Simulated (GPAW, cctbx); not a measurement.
# What bonds do to a routine refinement of MgPd

MgPd (space group Pm3̄m, No. 221); a = 3.193 Å. X-ray intensities were simulated from a PBE density from GPAW (a 450 eV cutoff and 7 × 7 × 7 k-points), with known thermal motion and noise (60,000 counts for the strongest reflection, and 1 % on top), and then refined in cctbx with spherical atoms, as is usual. The goodness of fit tells how far the misfit exceeds the noise, for three ranges of the data; d is the spacing of the reflecting planes.

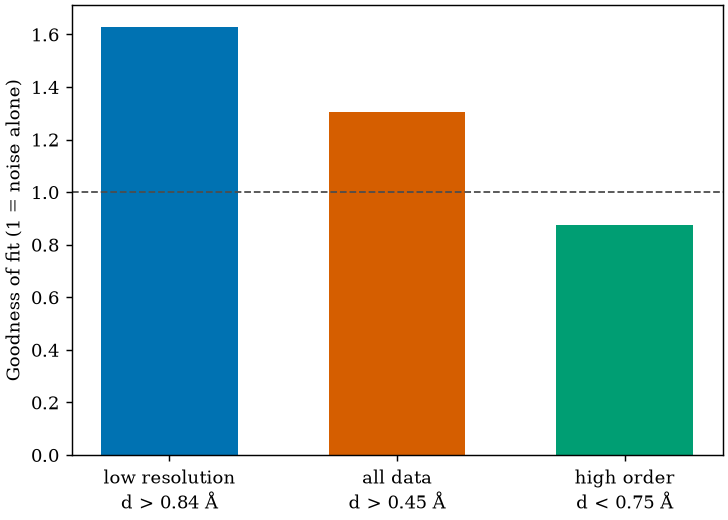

With the low-resolution data alone the goodness of fit is 1.6, with the high-order data 0.9. The shared and shifted outer electrons show at low angles; at high angles the cores do nearly all of the scattering, and they stay spherical. In all three fits the displacement parameters stay within 5 % or three standard uncertainties of the true ones.

Whether MgPd takes this structure at room conditions isn't tested here.

Measured cost of the runs behind these results (MgPd), all on 1 thread of Intel Xeon at 2.80GHz (Skylake/Cascade Lake), shared host:

| program | run | level | atoms | k-mesh | cutoff | runs | wall time |
| --- | --- | --- | --- | --- | --- | --- | --- |
| GPAW | SCF and density | PBE | 2 | 7×7×7 | 450 eV | 1 | 11 s |
| cctbx | simulated reflections | – | – | – | – | 1 | 0.33 s |
| cctbx | refinement | – | – | – | – | 3 | 0.45 to 0.48 s each |

Each time is that of one step. Some steps read the files of earlier runs, which need not all be listed here.
